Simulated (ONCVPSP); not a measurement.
# Pseudopotential generation for Co

Cobalt (Co, Z = 27), core [Ar], reference valence 3d7 4s2, valence charge 9. Computed at this level: ONCV potential, BLYP, scalar-relativistic, made with ONCVPSP 4.0.1.

## Input file
```
# ATOM AND REFERENCE CONFIGURATION
# atsym  z   nc   nv     iexc    psfile
  Co 27.00    5    2  -106131      upf
#
#   n    l    f
    1    0    2.00
    2    0    2.00
    2    1    6.00
    3    0    2.00
    3    1    6.00
    3    2    7.00
    4    0    2.00
#
# PSEUDOPOTENTIAL AND OPTIMIZATION
# lmax
    2
#
#   l,   rc,      ep,       ncon, nbas, qcut
    0    2.40    0.00    4    7    3.50
    1    2.40    0.45    4    9    3.30
    2    1.05    0.00    4    9   16.40
#
# LOCAL POTENTIAL
# lloc, lpopt,  rc(5),   dvloc0
    4    3    0.70    0.00
#
# VANDERBILT-KLEINMAN-BYLANDER PROJECTORs
# l, nproj, debl
    0    2    0.60
    1    2    1.60
    2    3    3.20
#
# MODEL CORE CHARGE
# icmod, fcfact, rcfact
    3    2.00    1.45
#
# LOG DERIVATIVE ANALYSIS
# epsh1, epsh2, depsh
   -2.00    5.00    0.02
#
# OUTPUT GRID
# rlmax, drl
    6.00    0.01
#
# TEST CONFIGURATIONS
# ncnf
    4
# nvcnf
#   n    l    f
    2
    3    2    7.00
    4    0    1.00
#
    2
    3    2    7.00
    4    0    0.00
#
    2
    3    2    6.00
    4    0    0.00
#
    3
    3    2    7.00
    4    0    0.00
    4    1    2.00
#
```

Run as:
```bash
oncvpsp.x < Co.dat > Co.out
```

## The program's output (extracts)
```
ONCVPSP  (Optimized Norm-Conservinng Vanderbilt PSeudopotential)
scalar-relativistic version 4.0.1

#   n    l    f        energy (Ha)
    1    0    2.00    -2.7912907E+02
    2    0    2.00    -3.3040901E+01
    2    1    6.00    -2.8306225E+01
    3    0    2.00    -3.7527258E+00
    3    1    6.00    -2.4046963E+00
    3    2    7.00    -2.9784856E-01
    4    0    2.00    -1.9898027E-01

Reference configufation results
  iterations    31
  all-electron total energy (Ha)   -1.39348311D+03

Begin loop to  construct optimized pseudo wave functions
and semi-local pseudopoentials for all angular momenta

   Wellstate for l =  0  n =  5
     eigenvalue =   0.4010
     asymptotic potential =   0.9010
     half-point radius =  5.4754

Calculating optimized projector #   1

 for l=   0

    Fraction of norm inside rc  0.381725
    Optimizing pswf for qcut=   3.51 a_B^-1,  ecut=   6.15 Ha
    Residual kinetic energy error=  1.11D-04 Ha

    Energy error per electron        Cutoff
         Ha          eV             Ha
         0.01000     0.27211        2.96
         0.00100     0.02721        4.73
         0.00010     0.00272        6.44
         0.00001     0.00027       18.34

Calculating optimized projector #   2

 for l=   0

    Fraction of norm inside rc  0.212207
    Optimizing pswf for qcut=   3.51 a_B^-1,  ecut=   6.15 Ha
    Residual kinetic energy error=  2.06D-04 Ha

    Energy error per electron        Cutoff
         Ha          eV             Ha
         0.01000     0.27211        3.43
         0.00100     0.02721        5.11
         0.00010     0.00272        7.36
         0.00001     0.00027       16.88

WARNING wellstate: moderately localized bound state found for n= 4 l=  1
WARNING scattering state with energy  0.05000000
WARNING will be used for the first projector

   Wellstate for l =  1  n =  4
     eigenvalue =   0.0500
     asymptotic potential =   0.5500
     half-point radius =  4.5653

   Wellstate for l =  1  n =  6
     eigenvalue =   1.6500
     asymptotic potential =   2.1500
     half-point radius =  4.9692

Calculating optimized projector #   1

 for l=   1

    Fraction of norm inside rc  0.306043
    Optimizing pswf for qcut=   3.30 a_B^-1,  ecut=   5.44 Ha
    Residual kinetic energy error=  1.57D-04 Ha

    Energy error per electron        Cutoff
         Ha          eV             Ha
         0.01000     0.27211        1.09
         0.00100     0.02721        3.51
         0.00010     0.00272        6.06
         0.00001     0.00027       36.51

Calculating optimized projector #   2

 for l=   1

    Fraction of norm inside rc  0.154591
    Optimizing pswf for qcut=   3.30 a_B^-1,  ecut=   5.44 Ha
    Residual kinetic energy error=  2.06D-03 Ha

    Energy error per electron        Cutoff
         Ha          eV             Ha
         0.01000     0.27211        4.28
         0.00100     0.02721        5.91
         0.00010     0.00272       18.36
         0.00001     0.00027       55.76

   Wellstate for l =  2  n =  5
     eigenvalue =   2.9022
     asymptotic potential =   3.4022
     half-point radius =  2.8753

   Wellstate for l =  2  n =  6
     eigenvalue =   6.1022
     asymptotic potential =   6.6022
     half-point radius =  2.6478

Calculating optimized projector #   1

 for l=   2

    Fraction of norm inside rc  0.595358
    Optimizing pswf for qcut=  16.41 a_B^-1,  ecut= 134.62 Ha
    Residual kinetic energy error=  4.71D-07 Ha

    Energy error per electron        Cutoff
         Ha          eV             Ha
         0.01000     0.27211       76.88
         0.00100     0.02721       93.71
         0.00010     0.00272      107.27
         0.00001     0.00027      117.80

Calculating optimized projector #   2

 for l=   2

    Fraction of norm inside rc  0.064268
    Optimizing pswf for qcut=  16.41 a_B^-1,  ecut= 134.62 Ha
    Residual kinetic energy error=  2.46D-07 Ha

    Energy error per electron        Cutoff
         Ha          eV             Ha
         0.01000     0.27211       72.24
         0.00100     0.02721       91.86
         0.00010     0.00272      107.31
         0.00001     0.00027      119.30

Calculating optimized projector #   3

 for l=   2

    Fraction of norm inside rc  0.055174
    Optimizing pswf for qcut=  16.41 a_B^-1,  ecut= 134.62 Ha
    Residual kinetic energy error=  1.28D-06 Ha

    Energy error per electron        Cutoff
         Ha          eV             Ha
         0.01000     0.27211       78.16
         0.00100     0.02721       98.10
         0.00010     0.00272      113.56
         0.00001     0.00027      125.64

Construct Vanderbilt / Kleinmman-Bylander projectors

B matrix Hermiticity error, ll=   0
   1   2    2.0923E-05

  Orthonormal projector coefficients  7.4216E+00  4.0814E-01

B matrix Hermiticity error, ll=   1
   1   2   -5.9159E-05

  Orthonormal projector coefficients  5.4997E+00  3.4962E-01

B matrix Hermiticity error, ll=   2
   1   2   -3.4209E-04
   1   3    5.2179E-04
   2   3    1.5569E-04

  Orthonormal projector coefficients -1.6687E+01 -6.2029E+00 -1.1051E+00

Model core correction analysis
  based on d2Exc/dn_idn_j

d2excae - all-electron derivatives

   -2.503521D-02   -6.682538D-03
   -6.681501D-03   -2.664466D-02

d2excps - pseudofunction derivatives with no core correction

   -4.686381D-02   -7.725046D-03
   -7.723822D-03   -2.809874D-02

rms 2nd derivative error    1.096330E-02

rmatch, rhocmatch    1.1505    3.1175

Teter function model core charge with specified parameters

d2excps - pseudofunction derivatives with core correction

   -3.984301D-02   -7.012008D-03
   -7.010970D-03   -2.713825D-02

rms 2nd derivative error    7.411676E-03

Pseudoatom total energy  -28.936494

Diagnostic tests using Vanderbilt-Kleinman-Bylander pseudopotentials
  1 or more projectors used as specified by nproj input data

   l    rcore       rmatch      e in        delta e   norm test  slope test

   0   2.4012219   2.4741282  -0.1989803  -0.0000006   1.0000179   1.0000302
   0   2.4012219   2.4741282   0.4010197   0.0000004   1.0000782   1.0000782

   1   2.4012219   2.4741282   0.0500000  -0.0000029   0.9993983   0.9993983
   1   2.4012219   2.4741282   1.6500000   0.0000008   1.0001077   1.0001077

   2   1.0517462   1.0836795  -0.2978486  -0.0000343   1.0001255   1.0000698
   2   1.0517462   1.0836795   2.9021514   0.0000111   1.0003700   1.0003700
   2   1.0517462   1.0836795   6.1021514   0.0002148   1.0004649   1.0004649

 Testing for bound ghosts
   n   l    E NL Schr. Eq   E Basis Diag.   E Cutoff

       0                       -7.975926     32.39  WARNING - GHOST(-)
   1   0       -0.198981       -0.195739     32.39

   2   1       -0.045366       -0.021871     68.17

   3   2       -0.297883       -0.278812    500.70

 Testing for highly-localized positive-energy ghosts
       l    <radius>/rc     E Basis Diag.   E Cutoff

       1        0.231564        0.079716     68.17  WARNING - GHOST(+)

Test configuration 0

   n   l     f        eae           eps        diff
   1   0  2.0000 -279.12907079
   2   0  2.0000  -33.04090147
   2   1  6.0000  -28.30622474
   3   0  2.0000   -3.75272584
   3   1  6.0000   -2.40469626
   3   2  7.0000   -0.29784856   -0.29788288   -3.43D-05
   4   0  2.0000   -0.19898027   -0.19898085   -5.81D-07

    Total energies and differences
      AE_ref= -1.39348311D+03  AE_tst= -1.39348311D+03  dif=  0.00D+00
      PS_ref= -2.89364940D+01  PS_tst= -2.89364940D+01  dif= -1.39D-13
      PSP excitation error=  1.39D-13

Test configuration 1

   n   l     f        eae           eps        diff
   1   0  2.0000 -279.45787132
   2   0  2.0000  -33.36269021
   2   1  6.0000  -28.62860632
   3   0  2.0000   -4.07915089
   3   1  6.0000   -2.73150379
   3   2  7.0000   -0.62167709   -0.61955815    2.12D-03
   4   0  1.0000   -0.47251501   -0.47288056   -3.66D-04

    Total energies and differences
      AE_ref= -1.39348311D+03  AE_tst= -1.39315077D+03  dif=  3.32D-01
      PS_ref= -2.89364940D+01  PS_tst= -2.86039600D+01  dif=  3.33D-01
      PSP excitation error= -1.93D-04

Test configuration 2

   n   l     f        eae           eps        diff
   1   0  2.0000 -279.84268827
   2   0  2.0000  -33.73697214
   2   1  6.0000  -29.00377661
   3   0  2.0000   -4.45836000
   3   1  6.0000   -3.11083792
   3   2  7.0000   -0.99546462   -0.99009421    5.37D-03

    Total energies and differences
      AE_ref= -1.39348311D+03  AE_tst= -1.39252703D+03  dif=  9.56D-01
      PS_ref= -2.89364940D+01  PS_tst= -2.79795189D+01  dif=  9.57D-01
      PSP excitation error= -8.87D-04

Test configuration 3

   n   l     f        eae           eps        diff
   1   0  2.0000 -280.57329876
   2   0  2.0000  -34.48933248
   2   1  6.0000  -29.75411436
   3   0  2.0000   -5.16440267
   3   1  6.0000   -3.80841100
   3   2  6.0000   -1.65930766   -1.66760396   -8.30D-03

    Total energies and differences
      AE_ref= -1.39348311D+03  AE_tst= -1.39120868D+03  dif=  2.27D+00
      PS_ref= -2.89364940D+01  PS_tst= -2.66610273D+01  dif=  2.28D+00
      PSP excitation error= -1.03D-03

Test configuration 4

psatom: WARNING lschvkbb convergence error n,l,iter=   2   1  13
ea(ii),et,emin,emax -4.578402E-01 -5.036242E-01 -5.036242E-01 -5.036242E-01
run_config: WARNING for fully non-local PS atom, stg. 2
 WARNING no output for configuration 5
```

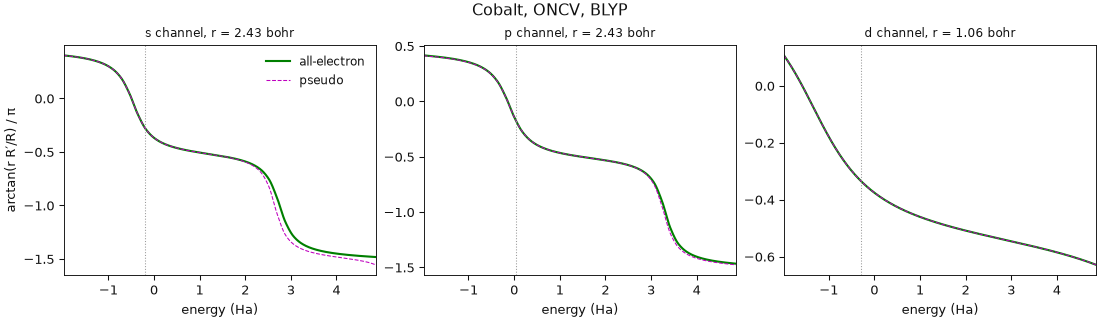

Unwrapped phase arctan(r R′/R) in units of π against energy, all-electron (solid) and pseudo (dashed); the pseudo phase is matched to the all-electron one at the reference energy. Here R(r) is the radial function. The dotted line marks the reference energy of the channel. Not drawn: f: not judged.

- Poles, where the radial function vanishes at the test radius: s: all-electron at 0.9 Ha, pseudo at 0.9 and 4.3 Ha; p: all-electron at 1.5 Ha, pseudo at 1.5 Ha; d: all-electron at 1.8 Ha, pseudo at 1.8 Ha.
- Range over which the phases agree within 0.05 rad: s: up to about 2.3 Ha; p: up to about 3.0 Ha; d: over the whole range drawn.
- Ghost states: the plot shows none: the two phases stay within 0.48 rad of each other in all channels drawn. The separate test gives: GHOST(-) flagged for s at -217.0 eV; GHOST(+) flagged for p at 2.17 eV. The bound ghosts lie below the range of the plot.

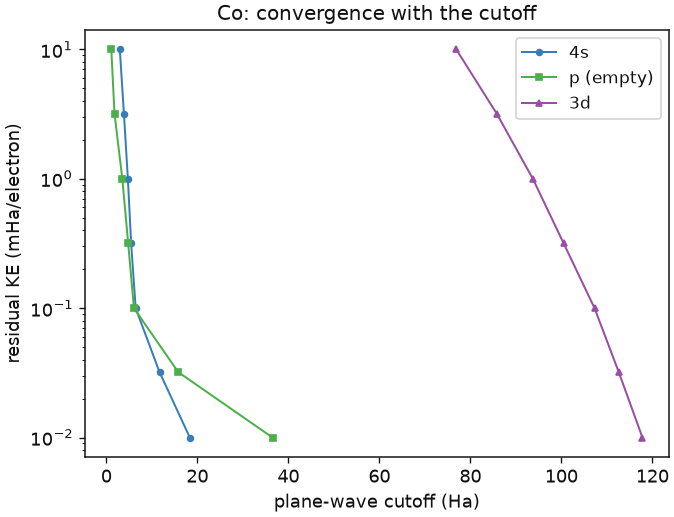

Residual kinetic energy of the pseudo-waves (the first of each channel, and further valence shells) beyond the plane-wave cutoff, as the generator prints it.

- Cutoffs for 1 mHa per electron: 3d: 94 Ha; 4s: 4.7 Ha; p (empty): 3.5 Ha.
- Cutoffs for the occupied states: 94 Ha for 1 mHa and 107 Ha for 0.1 mHa per electron. The first is set by 3d.
- Hardest wave at 1 mHa per electron: 3d, with rc = 1.05 bohr and qcut = 16.4 1/bohr. The optimisation minimises, but can't always remove, the kinetic energy above qcut²/2 = 134.5 Ha, and a larger rc would as a rule soften the wave at some cost in transferability. The potential isn't sound: its ghost test gives GHOST(-) flagged for s at -217.0 eV; GHOST(+) flagged for p at 2.17 eV.

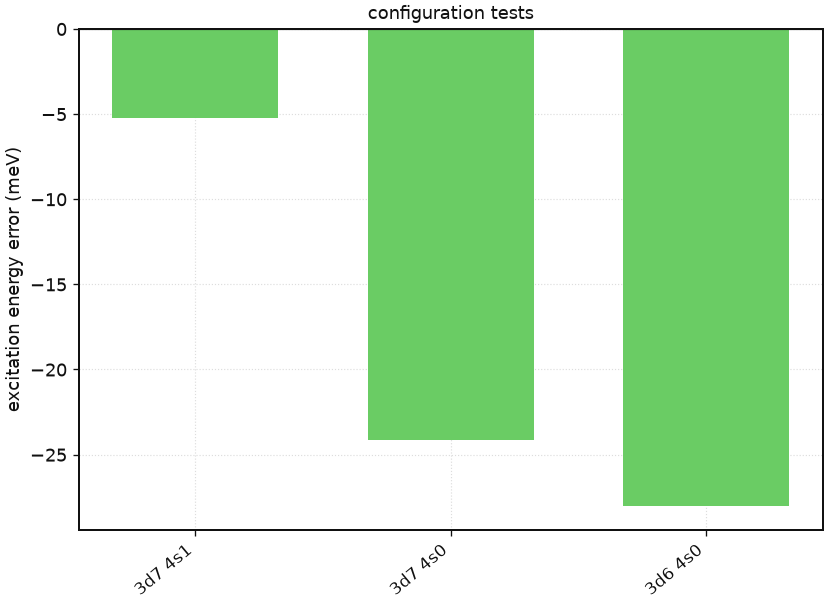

Errors, all-electron minus pseudo, of the energies of valence configurations relative to the unpolarised reference 3d7 4s2. Not all tests gave a result: 1 of 4 tests not solved.

- Worst configuration: 3d6 4s0 (charge +3): the error is -28 meV on an all-electron energy of +61.89 eV relative to the reference, or 0.045 %.
- Errors in meV: 3d7 4s1: -5.3; 3d7 4s0: -24; 3d6 4s0: -28.

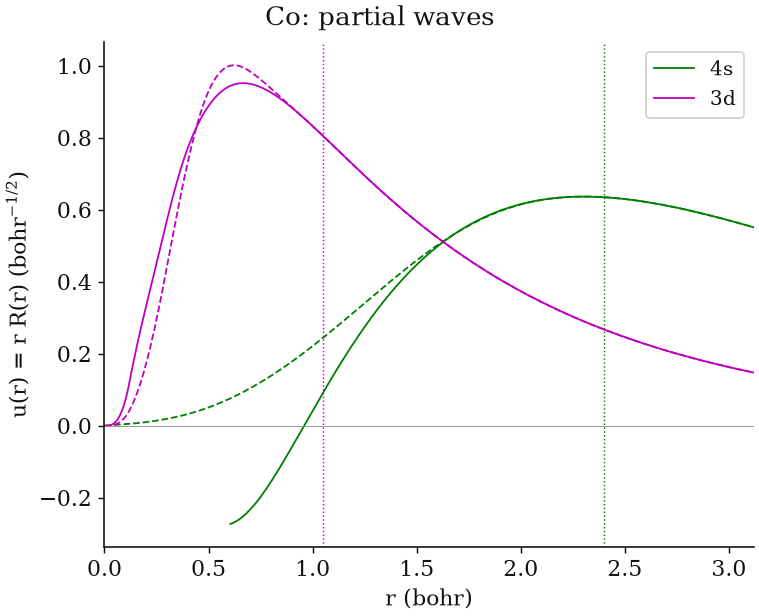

All-electron valence functions (solid) with their pseudo partners (dashed). Dotted lines mark the matching radii. The innermost oscillations of some all-electron curves aren't drawn. Pseudo-waves: 4s has no node; 3d has no node.

## Key numbers

- outcome: generated, with a ghost state
- cutoffs needed: 94 Ha and 107 Ha (the cutoffs at which the residual kinetic energy of the hardest occupied pseudo-wave falls to 1 and 0.1 mHa per electron)
- ghost test: GHOST(-) flagged for s at -217.0 eV; GHOST(+) flagged for p at 2.17 eV
- configuration tests: 1 of 4 tests not solved
- rms error of d²Exc/dni dnj: 10.96 mHa without and 7.41 mHa with the model core
- largest excitation error among the tests solved: -28 meV (all-electron minus pseudo) for 3d6 4s0
- range over which the phases arctan(r R′/R) at the test radius agree within 0.05 rad (a looser test near the poles than one of phase shifts): s: up to about 2.3 Ha; p: up to about 3.0 Ha; d: over the whole range computed; f: not judged, local potential alone
- hardware: 1 CPU thread, shared host
- wall time: 5.7 s

## Remarks

The potential has a bound ghost state, so it can't be used as it stands. Warnings of the program, in the generation or the tests: wellstate: moderately localized bound state found for n= 4 l= 1; psatom: WARNING lschvkbb convergence error n,l,iter= 2 1 13.
